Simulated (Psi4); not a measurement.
## Run report: CHF₃O₃S, energy and gradient calculation (part 1 of 2)

The run: energy and gradient calculation of CHF₃O₃S, SMILES O=S(=O)(O)C(F)(F)F. Method and program: BLYP/6-31G*, RKS (Psi4 1.11).

The geometry comes from this level: PBE0-D4/def2-TZVP.

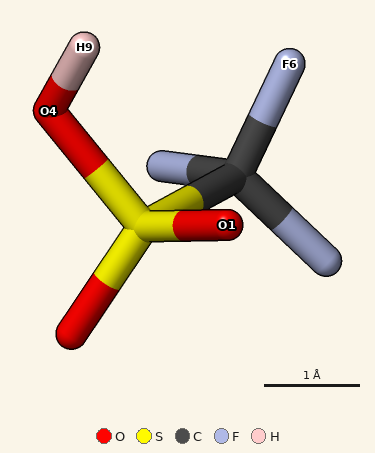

Fig. 1: The structure as given in the input (stick view, seen at a tilt; atoms are numbered from 1 in the order of the input). Bond lengths as drawn: C–F 1.32 to 1.33 Å, C–S 1.85 Å, H–O 0.97 Å and O–S 1.41 to 1.58 Å.

**Input file (chf3o3s.json)**
```
{
  "schema_name": "qcschema_input",
  "schema_version": 1,
  "molecule": {
    "schema_name": "qcschema_molecule",
    "schema_version": 2,
    "symbols": ["O", "S", "O", "O", "C", "F", "F", "F", "H"],
    "geometry": [2.76446145, -1.09957494, 1.86277863, 0.56408325, -1.47198327, 0.36730607, 0.27302763, -3.47265521, -1.37944338, -1.83821219, -1.47011244, 2.13183784, 0.00591484, 1.5056015, -1.37048608, -0.14467743, 3.40479515, 0.26112236, 1.91690039, 1.8975118, -2.92437008, -2.11823181, 1.36784046, -2.66884131, -1.42328503, -0.66140414, 3.72009595],
    "molecular_charge": 0,
    "molecular_multiplicity": 1,
    "fix_symmetry": "c1",
    "fix_com": true,
    "fix_orientation": true
  },
  "driver": "gradient",
  "model": {
    "method": "blyp",
    "basis": "6-31G*"
  },
  "keywords": {
    "reference": "rks",
    "puream": true,
    "e_convergence": 1e-09,
    "d_convergence": 1e-08,
    "scf_type": "pk",
    "dft_radial_points": 99,
    "dft_spherical_points": 590,
    "scf_properties": ["WIBERG_LOWDIN_INDICES", "MAYER_INDICES", "LOWDIN_CHARGES"]
  }
}
```

Launched with:
```bash
psi4 --qcschema chf3o3s.json -n 1 --memory 2200MB
```

**Log**
```
Psi4 1.11 release

gradient() will perform analytic gradient computation.

   => Loading Basis Set <=

    Name: 6-31G*
    Role: ORBITAL
    Keyword: BASIS

         ---------------------------------------------------------
                                   SCF
                              RKS Reference
                        1 Threads,   2098 MiB Core
         ---------------------------------------------------------

  ==> Geometry <==

    Molecular point group: c1
    Full point group: C1

    Geometry (in Bohr), charge = 0, multiplicity = 1:

       Center              X                  Y                   Z               Mass
    ------------   -----------------  -----------------  -----------------  -----------------
         O            2.764461450000    -1.099574940000     1.862778630000    15.994914619570
         S            0.564083250000    -1.471983270000     0.367306070000    31.972071174400
         O            0.273027630000    -3.472655210000    -1.379443380000    15.994914619570
         O           -1.838212190000    -1.470112440000     2.131837840000    15.994914619570
         C            0.005914840000     1.505601500000    -1.370486080000    12.000000000000
         F           -0.144677430000     3.404795150000     0.261122360000    18.998403162730
         F            1.916900390000     1.897511800000    -2.924370080000    18.998403162730
         F           -2.118231810000     1.367840460000    -2.668841310000    18.998403162730
         H           -1.423285030000    -0.661404140000     3.720095950000     1.007825032230

  Running in c1 symmetry.

  Rotational constants: A =      0.08609  B =      0.05242  C =      0.05121 [cm^-1]
  Rotational constants: A =   2581.01866  B =   1571.45241  C =   1535.36893 [MHz]
  Nuclear repulsion =  572.265529845936271

  Charge       = 0
  Multiplicity = 1
  Electrons    = 74
  Nalpha       = 37
  Nbeta        = 37

  ==> Algorithm <==

  SCF Algorithm Type is PK.
  DIIS enabled.
  MOM disabled.
  Fractional occupation disabled.
  Guess Type is SAD.
  Energy threshold   = 1.00e-09
  Density threshold  = 1.00e-08
  Integral threshold = 1.00e-12

  ==> Primary Basis <==

  Basis Set: 6-31G*
    Blend: 6-31G*
    Number of shells: 52
    Number of basis functions: 118
    Number of Cartesian functions: 126
    Spherical Harmonics?: true
    Max angular momentum: 2

  ==> DFT Potential <==

   => LibXC <=

    Version 7.1.2

   => Composite Functional: BLYP <=

    BLYP GGA Exchange-Correlation Functional

    Deriv               =              1
    GGA                 =           TRUE
    Meta                =          FALSE

    Exchange Hybrid     =          FALSE
    MP2 Hybrid          =          FALSE

   => Exchange Functionals <=

    1.0000     XC_GGA_X_B88

   => Correlation Functionals <=

    1.0000     XC_GGA_C_LYP

   => LibXC Density Thresholds  <==

    XC_GGA_C_LYP:  1.00E-14
    XC_GGA_X_B88:  1.00E-15

   => Molecular Quadrature <=

    Radial Scheme          =       TREUTLER
    Pruning Scheme         =           NONE
    Nuclear Scheme         =       TREUTLER

    Blocking Scheme        =         OCTREE
    BS radius alpha        =              1
    Pruning alpha          =              1
    Radial Points          =             99
    Spherical Points       =            590
    Total Points           =         494044
    Total Blocks           =           3514
    Max Points             =            256
    Max Functions          =            113
    Weights Tolerance      =       1.00E-15

  ==> Integral Setup <==

  Using in-core PK algorithm.
   Calculation information:
      Number of atoms:                   9
      Number of AO shells:              52
      Number of primitives:            136
      Number of atomic orbitals:       126
      Number of basis functions:       118

      Integral cutoff                 1.00e-12
      Number of threads:                 1

  Performing in-core PK
  Using 49301462 doubles for integral storage.
  We computed 789032 shell quartets total.
  Whereas there are 950131 unique shell quartets.

  ==> DiskJK: Disk-Based J/K Matrices <==

    J tasked:                  Yes
    K tasked:                   No
    wK tasked:                  No
    Memory [MiB]:             1479
    Schwarz Cutoff:          1E-12

  Cached 7.1% of DFT collocation blocks in 0.088 [GiB].

  Minimum eigenvalue in the overlap matrix is 5.4008742789E-03.
  Reciprocal condition number of the overlap matrix is 1.2485320112E-03.
    Using symmetric orthogonalization.

  ==> Pre-Iterations <==

  SCF Guess: Superposition of Atomic Densities via on-the-fly atomic UHF (no occupation information).

   -------------------------
    Irrep   Nso     Nmo
   -------------------------
     A        118     118
   -------------------------
    Total     118     118
   -------------------------

  ==> Iterations <==

                        Total Energy        Delta E     RMS |[F,P]|

   @RKS iter SAD:  -962.36269557296623   -9.62363e+02   0.00000e+00
   @RKS iter   1:  -961.41451333226212    9.48182e-01   9.98428e-03 ADIIS/DIIS
   @RKS iter   2:  -959.32499580275976    2.08952e+00   2.17514e-02 ADIIS/DIIS
   @RKS iter   3:  -961.85593483582579   -2.53094e+00   2.93976e-03 ADIIS/DIIS
   @RKS iter   4:  -961.88685254984284   -3.09177e-02   1.81522e-03 ADIIS/DIIS
   @RKS iter   5:  -961.90185427497738   -1.50017e-02   6.07769e-04 ADIIS/DIIS
   @RKS iter   6:  -961.90371161456414   -1.85734e-03   2.16417e-04 ADIIS/DIIS
   @RKS iter   7:  -961.90394938899067   -2.37774e-04   5.84012e-05 DIIS
   @RKS iter   8:  -961.90396674354474   -1.73546e-05   1.84689e-05 DIIS
   @RKS iter   9:  -961.90396862303953   -1.87949e-06   4.54497e-06 DIIS
   @RKS iter  10:  -961.90396871353164   -9.04921e-08   1.50735e-06 DIIS
   @RKS iter  11:  -961.90396872584984   -1.23182e-08   2.97317e-07 DIIS
   @RKS iter  12:  -961.90396872627059   -4.20755e-10   1.20449e-07 DIIS
   @RKS iter  13:  -961.90396872632220   -5.16138e-11   4.97172e-08 DIIS
   @RKS iter  14:  -961.90396872633312   -1.09139e-11   6.14313e-09 DIIS
  Energy and wave function converged.

  ==> Post-Iterations <==

   Electrons on quadrature grid:
      Ntotal   =   74.0000001314 ; deviation = 1.314e-07

    Orbital Energies [Eh]
    ---------------------

    Doubly Occupied:

       1A    -88.379846     2A    -24.361527     3A    -24.360026
       4A    -24.359526     5A    -18.878409     6A    -18.822947
       7A    -18.821059     8A    -10.192278     9A     -7.901404
      10A     -5.933237    11A     -5.930890    12A     -5.929456
      13A     -1.236163    14A     -1.147305    15A     -1.146720
      16A     -1.095177    17A     -0.988057    18A     -0.961417
      19A     -0.692695    20A     -0.621739    21A     -0.575463
      22A     -0.552255    23A     -0.550400    24A     -0.482057
      25A     -0.448213    26A     -0.421856    27A     -0.421234
      28A     -0.418948    29A     -0.401646    30A     -0.390024
      31A     -0.388167    32A     -0.362201    33A     -0.343859
      34A     -0.322559    35A     -0.304137    36A     -0.289437
      37A     -0.284807

    Virtual:

      38A     -0.005982    39A      0.020869    40A      0.043476
      41A      0.051782    42A      0.061214    43A      0.144925
      44A      0.159088    45A      0.190154    46A      0.279463
      47A      0.288483    48A      0.329161    49A      0.378405
      50A      0.433036    51A      0.453693    52A      0.484712
      53A      0.619701    54A      0.650250    55A      0.693469
      56A      0.727025    57A      0.758189    58A      0.793165
      59A      0.851991    60A      0.871978    61A      0.906119
      62A      0.911943    63A      0.938528    64A      0.977293
      65A      1.009355    66A      1.030176    67A      1.064632
      68A      1.091978    69A      1.109522    70A      1.110559
      71A      1.128983    72A      1.136853    73A      1.173458
      74A      1.236072    75A      1.261600    76A      1.269004
      77A      1.296820    78A      1.298394    79A      1.336191
      80A      1.435536    81A      1.553962    82A      1.587177
      83A      1.594053    84A      1.603338    85A      1.612187
      86A      1.657256    87A      1.695113    88A      1.699814
      89A      1.708543    90A      1.720075    91A      1.738134
      92A      1.767253    93A      1.789612    94A      1.791453
      95A      1.799997    96A      1.892911    97A      1.896710
      98A      1.899070    99A      1.919897   100A      1.975368
     101A      2.011065   102A      2.067232   103A      2.084002
     104A      2.122196   105A      2.196692   106A      2.212742
     107A      2.251738   108A      2.262984   109A      2.343114
     110A      2.485675   111A      2.558781   112A      2.694016
     113A      2.699844   114A      2.735080   115A      2.770713
     116A      2.969059   117A      2.970198   118A      2.979578

    Final Occupation by Irrep:
              A
    DOCC [    37 ]
    NA   [    37 ]
    NB   [    37 ]

  @RKS Final Energy:  -961.90396872633312

   => Energetics <=

    Nuclear Repulsion Energy =            572.2655298459362712
    One-Electron Energy =               -2467.3081419674731478
    Two-Electron Energy =                1021.9535954153848252
    DFT Exchange-Correlation Energy =     -88.8149520201810390
    Empirical Dispersion Energy =           0.0000000000000000
    VV10 Nonlocal Energy =                  0.0000000000000000
    Total Energy =                       -961.9039687263331189

Computation Completed

Properties will be evaluated at   0.000000,   0.000000,   0.000000 [a0]

Properties computed using the SCF density matrix

 Multipole Moments:

 ------------------------------------------------------------------------------------
     Multipole            Electronic (a.u.)      Nuclear  (a.u.)        Total (a.u.)
 ------------------------------------------------------------------------------------

 L = 1.  Multiply by 2.5417464519 to convert [e a0] to [Debye]
 Dipole X            :        -14.6280959           14.1176715           -0.5104244
 Dipole Y            :          4.2498809           -3.4869415            0.7629394
 Dipole Z            :         26.3545406          -25.6933400            0.6612006
 Magnitude           :                                                    1.1312806

 ------------------------------------------------------------------------------------
  Lowdin Charges: (a.u.)
   Center  Symbol    Alpha    Beta     Spin     Total
       1     O     4.24722  4.24722  0.00000 -0.49443
       2     S     7.42419  7.42419  0.00000  1.15162
       3     O     4.23346  4.23346  0.00000 -0.46692
       4     O     4.23490  4.23490  0.00000 -0.46980
       5     C     2.97595  2.97595  0.00000  0.04810
       6     F     4.52543  4.52543  0.00000 -0.05086
       7     F     4.51628  4.51628  0.00000 -0.03256
       8     F     4.51682  4.51682  0.00000 -0.03363
       9     H     0.32576  0.32576  0.00000  0.34849

  Total alpha = 37.00000, Total beta = 37.00000, Total charge = -0.00000

  Mayer Bond Indices:

  Irrep: 1 Size: 9 x 9

                 1                   2                   3                   4                   5
```

Time and hardware: the Psi4 run behind this (9 atoms in its input) needed 29 s of wall time on one thread of Intel Xeon 6975P-C (Granite Rapids). The host was shared with other jobs.
